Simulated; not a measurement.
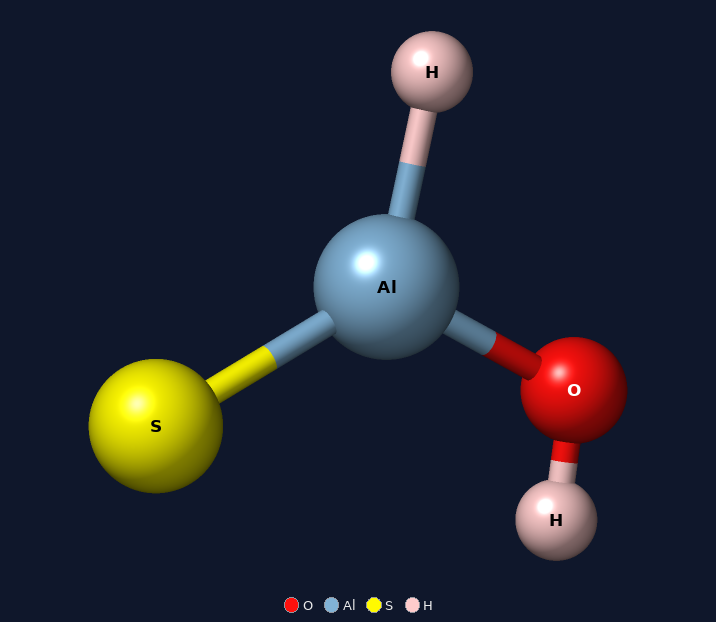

State: charge −1, singlet. The geometry was computed by an optimisation with PBE0-D4/def2-TZVPD. No frequency run is at hand to confirm it as a minimum. Properties computed with RKS PBE0-D4/def2-TZVPPD.

Estimate the HOMO energy (Kohn–Sham orbital).

−1.25 eV.

Time and hardware: the PBE0-D4/def2-TZVPPD run behind this (5 atoms in its input) needed 2.9 s (wall time) on 2 threads of Arm Neoverse V1. The host was shared, and the program was a development build.
